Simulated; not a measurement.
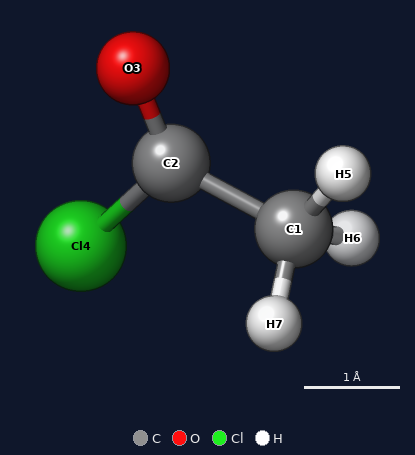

Figure 1. The structure as given in the input (ball-and-stick view, seen at a tilt; atoms are numbered from 1 in the order of the input). Bond lengths as drawn: C–C 1.50 Å, C–Cl 1.78 Å, C–H 1.08 Å and C–O 1.17 Å.

Frequency calculation, with input and output: C₂H₃ClO

C₂H₃ClO, SMILES CC(=O)Cl, computed with HF/6-31G*, RHF.

The geometry was optimised with HF/6-31G*. Figures and captions count atoms from 1; the log counts them from 0 in places.

The input
```yaml
crystal:
  periodic: [false, false, false]
  atoms:
    - {symbol: C, position_ang: [0.141829, 0.674551, 0.106108]}
    - {symbol: C, position_ang: [0.009365, -0.819496, 0.015552]}
    - {symbol: O, position_ang: [0.671983, -1.618221, 0.549873]}
    - {symbol: Cl, position_ang: [-1.330709, -1.333174, -1.044296]}
    - {symbol: H, position_ang: [0.968592, 0.908528, 0.761678]}
    - {symbol: H, position_ang: [-0.776270, 1.100821, 0.491287]}
    - {symbol: H, position_ang: [0.315221, 1.086999, -0.880212]}
basis:
  gaussian:
    orbitals: "6-31G*"
phonons:
  temperatures:
    t_min: 298.15
    t_max: 298.15
    t_step: 1
hamiltonian:
  xc: hf
```

Machine: 1 thread of Arm Neoverse V2, 24 GiB of memory available, shared host.

Launched with:
```bash
dft run run.yaml --threads 1 --pin off --max-ram 3480MiB --events-out events.jsonl --progress --plain --runs-dir runs
```

The program's output
```
Functional definition: HF
  name "HF"
  exchange = exact_x
  correlation = 0
755 factors; integrals over basis functions are off by at most 3.7e-4 eV
mean field evaluation 1: about -16645.4859 eV, gradient 3.8e1 eV
mean field evaluation 2: about -16645.5534 eV, gradient 3.8e1 eV
mean field evaluation 4: about -16648.7062 eV, gradient 3.5e0 eV
mean field evaluation 8: about -16648.7749 eV, gradient 1.9e-1 eV
mean field -16648.77515148 eV, -611.8312018716 hartree, gradient 1.8e-5 eV, S^2 0.000000; 0 other end points of the search recorded, 0 dependent functions left out
the calculation of the forces begins
reference -16648.77515148 eV, -611.8312018716 hartree; 20, 20 occupied and 50, 50 virtual orbitals, 755 factors
these checks for a lower state are left out or cut short: stability, starts, cluster_reference, orbital_swaps, neighbouring_geometries, increment
755 factors; integrals over basis functions are off by at most 3.7e-4 eV
mean field evaluation 16: about -16648.7750 eV, gradient 1.9e-4 eV
mean field -16648.77495008 eV, -611.8311944705 hartree, gradient 1.8e-6 eV, S^2 0.000000; 0 other end points of the search recorded, 0 dependent functions left out
[... from here on the field's lines of each further geometry are left out, up to the last ...]
the calculation of the forces begins
reference -16648.77505220 eV, -611.8311982235 hartree; 20, 20 occupied and 50, 50 virtual orbitals, 755 factors
these checks for a lower state are left out or cut short: stability, starts, cluster_reference, orbital_swaps, neighbouring_geometries, increment
755 factors; integrals over basis functions are off by at most 3.7e-4 eV
mean field -16648.77505229 eV, -611.8311982265 hartree, gradient 1.6e-6 eV, S^2 0.000000; 0 other end points of the search recorded, 0 dependent functions left out
the calculation of the forces begins
reference -16648.77505229 eV, -611.8311982265 hartree; 20, 20 occupied and 50, 50 virtual orbitals, 755 factors
Total energy: -16648.77515148 eV, -611.8312018716 hartree
Atom 0 at     0.141829     0.674551     0.106108 Å, force     0.000294    -0.000344    -0.000007 eV/Å
Atom 1 at     0.009365    -0.819496     0.015552 Å, force    -0.000113     0.000283     0.000034 eV/Å
Atom 2 at     0.671983    -1.618221     0.549873 Å, force    -0.000124     0.000076     0.000007 eV/Å
Atom 3 at    -1.330709    -1.333174    -1.044296 Å, force     0.000309     0.000094     0.000166 eV/Å
Atom 4 at     0.968592     0.908528     0.761678 Å, force    -0.000133    -0.000254    -0.000222 eV/Å
Atom 5 at    -0.776270     1.100821     0.491287 Å, force    -0.000029    -0.000025    -0.000116 eV/Å
Atom 6 at     0.315221     1.086999    -0.880212 Å, force    -0.000203     0.000171     0.000138 eV/Å
Dipole moment:     0.006073     0.632552    -0.001400 e Å
Vibrations: 152.15 368.96 496.66 569.50 664.89 1054.82 1159.57 1228.18 1550.71 1605.79 1612.15 2077.79 3233.76 3308.27 3337.59 cm⁻¹, zero-point energy 1.389911 eV
```

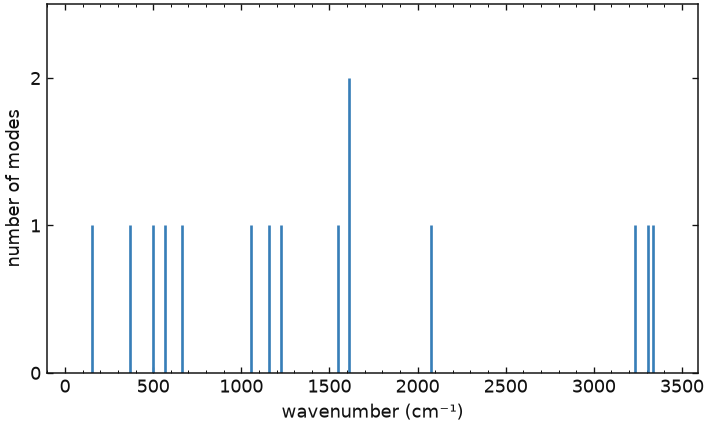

Figure 2. Harmonic vibrational wavenumbers from the force constants; neighbouring modes closer than 14 cm⁻¹ are counted in one stick. 15 modes from 152 to 3338 cm⁻¹, none imaginary.

Results in brief

```json
{"quantity": "outcome", "value": "converged"}
{"quantity": "total energy", "value": "−611.831202 hartree"}
{"quantity": "basis functions", "value": "70"}
{"quantity": "largest force", "value": "0.000 eV/Å"}
{"quantity": "zero-point energy", "value": "0.051078 hartree"}
{"quantity": "dipole moment", "value": "3.04 D"}
{"quantity": "wavenumbers, lowest and highest", "value": "152 and 3338 cm⁻¹"}
{"quantity": "wall time", "value": "35 s"}
{"quantity": "peak memory", "value": "0.11 GiB"}
```
